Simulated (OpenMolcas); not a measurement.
# Excited-state calculation of SnH4 (part 1 of 4)

- system: SnH4
- method: MC-PDFT (tOreLYP)/ANO-RCC-VDZP, DKH2 (OpenMolcas 26.06)

A bond length was changed on purpose from its optimised value.

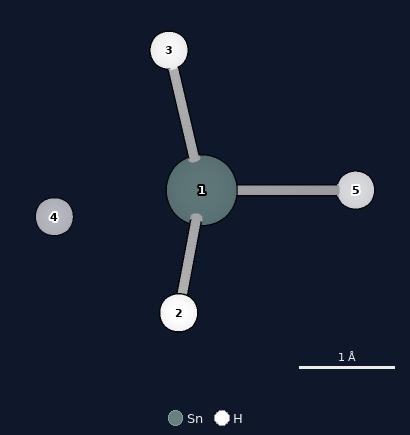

**Figure 1.** The structure (ball-and-stick view, seen at a tilt; atoms are numbered from 1 in the order of the input). Sticks mark near contacts. Bond lengths as drawn: H–Sn 1.70 Å.

## Input
```
>>> EXPORT MOLCAS_PRINT=2

&GATEWAY
 Coord
 5
 angstrom
 Sn       0.058451       0.487328       0.696316
 H        0.882341      -0.366162       1.919216
 H       -1.505189       0.890738       1.239416
 H       -0.116810      -0.974610      -1.392490
 H        0.914891       1.911958       0.322636
 Basis=ANO-RCC-VDZP
 Group=NoSym

&SEWARD

&RASSCF
 FileOrb=$CurrDir/step2.RasOrb
 Spin=1
 Nactel=10 0 0
 Inactive=22
 Ras2=10
 CIRoot=6 6 1
 OrbListing=Nothing
 OrbAppear=Compact

&MCPDFT
 KSDFT=T:OreLYP
```

Hardware: 1 thread of Intel Xeon (Granite Rapids), 64 GiB of memory available, shared host.

Command:
```bash
export MOLCAS_MEM=1860
pymolcas step11.inp > step11.log
```

## What the program printed
```
--- Start Module: gateway ---

                                              &GATEWAY

                       available to each process: 1.9 GB of memory, 1 thread

++    Symmetry information:
      ---------------------

                    Character Table for C1

                             E
                    a        1  x, y, xy, Rz, z, xz, Ry, yz, Rx, I
--

++    Basis set information:
      ----------------------

      Basis set label: SN.ANO-RCC...6S5P3D1F.

      Electronic valence basis set:
      ------------------
      Associated Effective Charge  50.000000 au
      Associated Actual Charge     50.000000 au
      Nuclear Model: Point charge

      Shell  nPrim  nBasis  Cartesian Spherical Contaminant
         s      22       6        X
         p      19       5        X
         d      13       3                 X
         f       5       1                 X

      Basis set label: H.ANO-RCC...2S1P.

      Electronic valence basis set:
      ------------------
      Associated Effective Charge   1.000000 au
      Associated Actual Charge      1.000000 au
      Nuclear Model: Point charge

      Shell  nPrim  nBasis  Cartesian Spherical Contaminant
         s       8       2        X
         p       4       1        X
--

++    Molecular structure info:
      -------------------------

                    ************************************************
                    **** Cartesian Coordinates / bohr, angstrom ****
                    ************************************************

     Center  Label                x              y              z                     x              y              z
        1      SN1              0.110456       0.920916       1.315847              0.058451       0.487328       0.696316
        2      H2               1.667383      -0.691946       3.626793              0.882341      -0.366162       1.919216
        3      H3              -2.844395       1.683251       2.342157             -1.505189       0.890738       1.239416
        4      H4              -0.220739      -1.841746      -2.631425             -0.116810      -0.974610      -1.392490
        5      H5               1.728893       3.613077       0.609694              0.914891       1.911958       0.322636

                    ***************************************
                    *    InterNuclear Distances / bohr    *
                    ***************************************

               1 SN1           2 H2            3 H3            4 H4            5 H5
    1 SN1      0.000000
    2 H2       3.219599        0.000000
    3 H3       3.219567        5.258135        0.000000
    4 H4       4.829383        6.637193        6.636692        0.000000
    5 H5       3.219584        5.257365        5.257435        6.637847        0.000000

                    *******************************************
                    *    InterNuclear Distances / angstrom    *
                    *******************************************

               1 SN1           2 H2            3 H3            4 H4            5 H5
    1 SN1      0.000000
    2 H2       1.703738        0.000000
    3 H3       1.703722        2.782485        0.000000
    4 H4       2.555600        3.512251        3.511986        0.000000
    5 H5       1.703730        2.782078        2.782115        3.512597        0.000000
--

            Nuclear Potential Energy             57.96576214 au

--- Stop Module: gateway /rc=_RC_ALL_IS_WELL_ ---

--- Start Module: seward ---

                                              &SEWARD

                       available to each process: 1.9 GB of memory, 1 thread

               SEWARD will generate:
                  Multipole Moment integrals up to order  2
                  Kinetic Energy integrals
                  Nuclear Attraction integrals (point charge)
                  One-Electron Hamiltonian integrals
                  Velocity integrals
                  Relativistic Douglas-Kroll-Hess integrals:
                    - Parametrization         : EXP
                    - DKH order of Hamiltonian: 2
                    - DKH order of Properties : 0
                         - multipole moment operators
                         - electric potential operators
                         - contact operators
                  Orbital angular momentum around (  0.1096   0.9134   1.3051 )
                  Velocity quadrupole around (  0.1096   0.9134   1.3051 )
                  Atomic mean-field integrals
                  Two-Electron Repulsion integrals

                   Integrals are discarded if absolute value <: 1.00E-14
                   Integral cutoff threshold is set to       <: 1.00E-16

            Nuclear Potential Energy             57.96576214 au

      Basis set specifications :
      Symmetry species         a
      Basis functions           63

--- Stop Module: seward /rc=_RC_ALL_IS_WELL_ ---
--- Module seward spent 4 seconds ---

--- Start Module: rasscf ---

                                              &RASSCF

                       available to each process: 1.9 GB of memory, 1 thread

      Header of the ONEINT file:
      --------------------------

      OrdInt status: non-squared

      Cartesian coordinates in angstrom:
      -----------------------------------------------------
      No.  Label        X            Y            Z
      -----------------------------------------------------
       1   SN1        0.05845100   0.48732800   0.69631600
       2   H2         0.88234100  -0.36616200   1.91921600
       3   H3        -1.50518900   0.89073800   1.23941600
       4   H4        -0.11681000  -0.97461000  -1.39249000
       5   H5         0.91489100   1.91195800   0.32263600
      -----------------------------------------------------
      Nuclear repulsion energy =   57.96576214

++    Wave function specifications:
      -----------------------------

      Number of closed shell electrons          44
      Number of electrons in active shells      10
      Max number of holes in RAS1 space          0
      Max nr of electrons in RAS3 space          0
      Number of inactive orbitals               22
      Number of active orbitals                 10
      Number of secondary orbitals              31
      Spin quantum number                      0.0
      State symmetry                             1
--

++    Orbital specifications:
      -----------------------

      Symmetry species                           1
                                                 a
      Frozen orbitals                            0
      Inactive orbitals                         22
      Active orbitals                           10
      RAS1 orbitals                              0
      RAS2 orbitals                             10
      RAS3 orbitals                              0
      Secondary orbitals                        31
      Deleted orbitals                           0
      Number of basis functions                 63
--

++    CI expansion specifications:
      ----------------------------

      Number of CSFs                         19404
      Number of spin combinations            31878
      Number of determinants                 63504
      Number of root(s) required                 6
      Root chosen for geometry opt.              6
      CI roots used                              1     2     3     4     5     6
      weights                                0.167 0.167 0.167 0.167 0.167 0.167
      highest root included in the CI            6
      max. size of the explicit Hamiltonian    200
--

++    Optimization specifications:
      ----------------------------

      RASSCF algorithm: Conventional
      Maximum number of macro iterations       200
      Maximum number of SX iterations          100
      Threshold for RASSCF energy            1.000E-08
      Threshold for max MO rotation          1.000E-01
      Threshold for max BLB element          1.000E-04
      Level shift parameter                  5.000E-01
      Make Quasi-Newton update
--

      The MO-coefficients are taken from the file:
      step2.RasOrb
      Title: RASSCF average (pseudo-natural) orbitals

      Total molecular charge    0.00

      ************************************************************************************************************************
      *                                            Wave function control section                                             *
      ************************************************************************************************************************

                                         RASSCF iterations: Energy and convergence statistics
                                         ----------------------------------------------------

          iter iter root      energy       change     param      element    value   shift minimum  type update hh:mm:ss
 Nr of preliminary CI iterations:   6
      Total energies have been shifted. Add                -6000.00 au
        1   1   75    0  -174.50203673    0.00E+00   3.29E-02   26  33 1 -3.38E-02*  0.15   0.00    SX    NO    0:00:01
        2   5   23    0  -174.51522584   -1.32E-02* -5.27E-02   20  58 1 -1.12E-02*  0.14   0.00    SX    NO    0:00:00
        3   4   20    0  -174.51653812   -1.31E-03* -5.36E-02   20  58 1  4.10E-03*  0.13   0.00    SX    NO    0:00:00
        4   7   19    0  -174.51687144   -3.33E-04* -5.34E-02   20  58 1 -2.27E-03*  0.13   0.00    SX    NO    0:00:00
        5   6   20    0  -174.51701558   -1.44E-04* -6.48E-02   28  39 1 -1.02E-03*  0.13   2.50    LS   YES    0:00:01
        6   7   19    0  -174.51711091   -9.53E-05*  9.10E-02   20  58 1  4.38E-03*  0.13   1.55    QN   YES    0:00:01
        7   8   19    0  -174.51720531   -9.44E-05*  5.70E-02   20  58 1  1.16E-03*  0.13   1.74    LS   YES    0:00:01
        8   7   20    0  -174.51722490   -1.96E-05* -4.49E-02   24  33 1 -8.19E-04*  0.13   1.16    QN   YES    0:00:01
        9   8   19    0  -174.51725086   -2.60E-05* -5.46E-02   27  39 1 -3.63E-04*  0.13   2.41    LS   YES    0:00:01
       10   7   19    0  -174.51726475   -1.39E-05*  1.72E-02   19  60 1  4.97E-04*  0.13   1.22    QN   YES    0:00:01
       11   8   18    0  -174.51727138   -6.63E-06*  1.27E-02   24  33 1  1.84E-04*  0.13   1.77    LS   YES    0:00:01
       12  12   17    0  -174.51727289   -1.51E-06* -1.21E-02   22  58 1  3.65E-04*  0.13   1.02    QN   YES    0:00:01
       13  10   17    0  -174.51727504   -2.16E-06* -1.72E-02   20  58 1 -1.28E-04*  0.13   2.50    LS   YES    0:00:01
       14  11   17    0  -174.51727647   -1.42E-06* -2.55E-02   22  58 1 -4.02E-04*  0.13   1.21    QN   YES    0:00:01
       15  12   16    0  -174.51727824   -1.77E-06* -6.10E-02   24  33 1 -1.59E-04*  0.13   2.50    QN   YES    0:00:01
       16  14   16    0  -174.51728117   -2.93E-06* -5.18E-02   20  58 1  1.14E-04*  0.13   1.76    QN   YES    0:00:01
       17  14   16    0  -174.51728300   -1.83E-06*  4.46E-02   19  58 1 -1.60E-04*  0.13   1.77    QN   YES    0:00:01
       18  11   16    0  -174.51728428   -1.29E-06*  3.25E-02   22  58 1  1.14E-04*  0.13   1.73    QN   YES    0:00:01
       19  11   15    0  -174.51728509   -8.12E-07* -1.94E-02   24  33 1  5.68E-05   0.13   1.65    QN   YES    0:00:01
       20  10   15    0  -174.51728551   -4.18E-07*  1.26E-02   31  39 1 -4.42E-05   0.13   1.63    QN   YES    0:00:01
       21   8   14    0  -174.51728574   -2.32E-07*  1.31E-02   31  39 1 -4.00E-05   0.13   1.77    QN   YES    0:00:01
       22  11   14    0  -174.51728593   -1.88E-07*  1.69E-02   31  33 1  3.63E-05   0.13   1.88    QN   YES    0:00:01
       23  11   14    0  -174.51728612   -1.86E-07*  2.10E-02   28  39 1  3.83E-05   0.13   1.90    QN   YES    0:00:01
       24  13   14    0  -174.51728630   -1.85E-07*  2.05E-02   28  39 1  4.38E-05   0.13   1.83    QN   YES    0:00:01
       25  11   13    0  -174.51728646   -1.52E-07*  1.33E-02   28  39 1  3.35E-05   0.13   1.68    QN   YES    0:00:01
       26   9   12    0  -174.51728655   -9.21E-08*  4.73E-03   22  58 1  2.13E-05   0.13   1.52    QN   YES    0:00:01
       27   9   12    0  -174.51728659   -3.94E-08* -1.44E-03   31  38 1 -1.13E-05   0.13   1.43    QN   YES    0:00:00
       28   6   11    0  -174.51728660   -1.44E-08* -8.26E-04   31  38 1 -7.75E-06   0.13   1.42    QN   YES    0:00:00
       29   6   10    0  -174.51728661   -5.99E-09   7.78E-04   31  38 1 -5.84E-06   0.13   1.40    QN   YES    0:00:00
      Convergence after 29 iterations
       30   4   10    0  -174.51728661   -2.11E-09   7.78E-04   31  39 1  3.58E-06   0.13   1.40    QN   YES    0:00:00

      ************************************************************************************************************************
                                                      Wave function printout:
                       occupation of active orbitals, and spin coupling of open shells (u,d: Spin up or down)
      ************************************************************************************************************************

      Note: transformation to natural orbitals
      has been made, which may change the order of the CSFs.

      printout of CI-coefficients larger than  0.05 for root  1
      energy=   -6174.734507
      conf/sym  1111111111     Coeff  Weight
             1  2222200000  -0.93579 0.87570
             2  2222ud0000   0.06387 0.00408
            27  2222020000   0.23148 0.05359
            30  22220u0d00   0.05658 0.00320
            37  22220u000d   0.09370 0.00878
           104  2220202000   0.06140 0.00377
           107  2220200200   0.06332 0.00401
           121  22ud20ud00   0.07002 0.00490
           171  2202200020   0.06211 0.00386

      printout of CI-coefficients larger than  0.05 for root  2
      energy=   -6174.513803
      conf/sym  1111111111     Coeff  Weight
             1  2222200000   0.12159 0.01478
             2  2222ud0000   0.78526 0.61663
             4  2222u00d00  -0.11641 0.01355
             5  2222u000d0  -0.27540 0.07584
             6  2222u0000d  -0.23724 0.05628
            27  2222020000   0.37248 0.13874
            33  22220u00d0  -0.09831 0.00966
            40  22220000ud  -0.05304 0.00281
            41  2222000002  -0.06636 0.00440
           513  2220ud2000  -0.05115 0.00262
           555  22ududud00  -0.05830 0.00340

      printout of CI-coefficients larger than  0.05 for root  3
      energy=   -6174.500179
      conf/sym  1111111111     Coeff  Weight
             7  222u2d0000   0.82539 0.68126
             9  222u200d00   0.07619 0.00580
            42  222ud20000  -0.44669 0.19953
            48  222udu00d0  -0.07680 0.00590
            52  222udu000d  -0.08880 0.00788
            58  22u2dud000   0.06266 0.00393
            73  2u22dud000  -0.05465 0.00299
           103  22202ud000  -0.09202 0.00847
           120  22ud2u0d00  -0.11507 0.01324
           135  2u2d2u0d00   0.06464 0.00418
           372  222u02000d   0.07692 0.00592
           554  22udu20d00   0.05909 0.00349
          1289  220u2d0020  -0.05368 0.00288

      printout of CI-coefficients larger than  0.05 for root  4
      energy=   -6174.499228
      conf/sym  1111111111     Coeff  Weight
             2  2222ud0000  -0.08496 0.00722
             5  2222u000d0  -0.06908 0.00477
            12  22u22d0000   0.81810 0.66928
            14  22u2200d00   0.06656 0.00443
            15  22u22000d0   0.06680 0.00446
            43  222udud000   0.05831 0.00340
            57  22u2d20000  -0.42609 0.18155
            67  22u2du000d  -0.10158 0.01032
           105  22202u0d00  -0.08940 0.00799
           162  2202220000  -0.06363 0.00405
           168  22022u00d0   0.12820 0.01643
           183  2ud22u00d0   0.06129 0.00376
           412  22u202000d   0.07698 0.00593
           680  2202u200d0  -0.06247 0.00390
          1153  22u02d2000   0.05046 0.00255
          1158  22u02d0200   0.05941 0.00353

      printout of CI-coefficients larger than  0.05 for root  5
      energy=   -6174.463863
      conf/sym  1111111111     Coeff  Weight
             1  2222200000  -0.06784 0.00460
             2  2222ud0000  -0.23761 0.05646
             4  2222u00d00   0.09509 0.00904
             5  2222u000d0  -0.81753 0.66836
             6  2222u0000d   0.08776 0.00770
            12  22u22d0000  -0.08575 0.00735
            15  22u22000d0   0.09107 0.00829
            27  2222020000  -0.09060 0.00821
            33  22220u00d0  -0.34677 0.12025
            40  22220000ud  -0.09609 0.00923
            57  22u2d20000   0.05284 0.00279
            63  22u2du00d0  -0.12386 0.01534
           256  222uu0d0d0   0.05943 0.00353
           400  22u20200d0  -0.05534 0.00306
           523  2220u020d0  -0.05363 0.00288
           528  2220u002d0  -0.05081 0.00258
           567  22udu0udd0  -0.05502 0.00303

      printout of CI-coefficients larger than  0.05 for root  6
      energy=   -6174.392140
      conf/sym  1111111111     Coeff  Weight
             7  222u2d0000   0.09128 0.00833
            10  222u2000d0  -0.87435 0.76448
            11  222u20000d  -0.06032 0.00364
            13  22u220d000  -0.05510 0.00304
            42  222ud20000   0.10777 0.01161
           109  222020u0d0   0.10408 0.01083
           123  22ud2u00d0  -0.10961 0.01201
           125  22ud200ud0   0.14685 0.02156
           126  22ud200020   0.07729 0.00597
           130  22ud2000ud  -0.06803 0.00463
           140  2u2d200ud0  -0.06538 0.00427
           141  2u2d200020   0.05221 0.00273
           184  2ud220u0d0  -0.05236 0.00274
           255  222uud00d0   0.12921 0.01670
           307  2u2u200dd0  -0.05418 0.00294
           360  222u0200d0   0.23612 0.05575
           384  222u0u00dd  -0.07128 0.00508
           560  22udu200d0   0.05573 0.00311

      Natural orbitals and occupation numbers for root  1
      sym 1:   1.999728   1.985887   1.968486   1.962311   1.846530   0.155682   0.026535   0.035025   0.019088   0.000729

      Natural orbitals and occupation numbers for root  2
      sym 1:   1.999709   1.979389   1.958752   1.955602   0.396592   1.613935   0.028234   0.033902   0.012729   0.021155

      Natural orbitals and occupation numbers for root  3
      sym 1:   1.999409   1.982674   1.916812   1.012474   1.962576   0.997710   0.026672   0.059772   0.026886   0.015012

      Natural orbitals and occupation numbers for root  4
      sym 1:   1.999657   1.972484   1.038167   1.930780   1.932331   0.986902   0.036054   0.036617   0.055912   0.011096

      Natural orbitals and occupation numbers for root  5
      sym 1:   1.999705   1.978536   1.924531   1.952236   1.274373   0.110088   0.032099   0.020158   0.704985   0.003287

      Natural orbitals and occupation numbers for root  6
      sym 1:   1.999455   1.981752   1.907395   1.012247   1.809837   0.219459   0.025081   0.062978   0.977446   0.004350
```

Cost: the OpenMolcas run behind this (5 atoms in its input) needed 45 s (wall time) on one thread of Intel Xeon 6975P-C (Granite Rapids). The machine was shared, so the time is rough.
